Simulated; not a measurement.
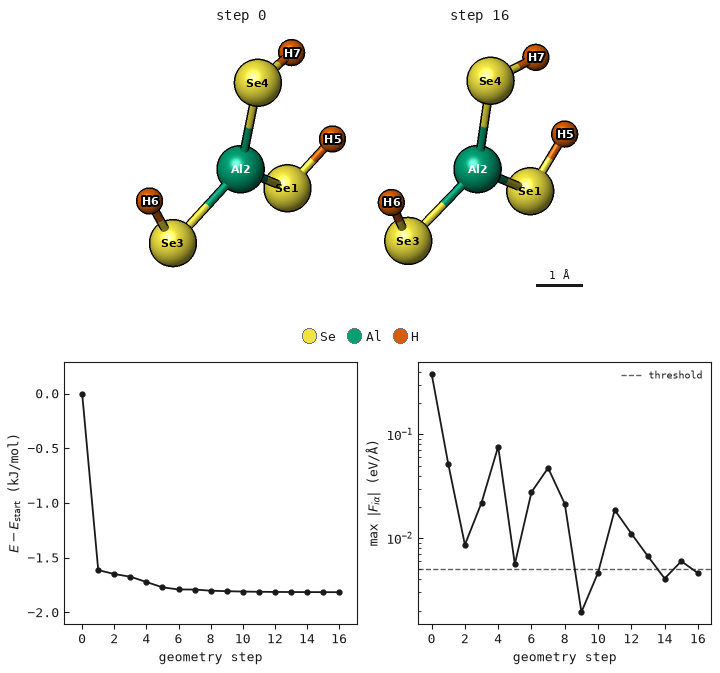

First and last geometry of a relaxation of AlH3Se3, with the history of the run. Style: ball-and-stick. Shown from a free direction.

The start comes from PBE-D4/def2-SVP.

Theory: RKS PBE0-D4/def2-TZVP. Settings: force threshold 0.005 eV/Å; at most 150 steps.

Question: Read the history and describe the run.

Answer: It converged. H7 moves most after the best rigid fit: 0.18 Å. Largest moves by element: H 0.18 Å, Se 0.16 Å, Al 0.03 Å. Some distances before and after: Al2–Se4 2.335 → 2.315 Å, Al2–Se3 2.331 → 2.312 Å, Se1–H5 1.486 → 1.469 Å. After 16 geometry steps the energy has fallen by 1.82 kJ/mol. The largest force component goes from 0.39 to 0.0046 eV/Å. The forces were under the threshold at step 9 (counted from 0), but the run went on from there.

```
step  E − E(0), kJ/mol  largest force component, eV/Å
   0              0.00                         0.3851
   1             -1.61                         0.0519
   2             -1.65                         0.0086
   3             -1.67                         0.0220
   4             -1.72                         0.0763
   5             -1.77                         0.0056
   6             -1.79                         0.0278
   7             -1.79                         0.0474
   8             -1.80                         0.0214
   9             -1.81                         0.0019
  10             -1.81                         0.0046
  11             -1.81                         0.0187
  12             -1.81                         0.0111
  13             -1.81                         0.0067
  14             -1.81                         0.0041
  15             -1.81                         0.0060
  16             -1.82                         0.0046
```

Timing: the PBE0-D4/def2-TZVP relaxation behind this (7 atoms in its input) needed 87 s of wall time on 4 threads (processor not recorded). The program was a development build.
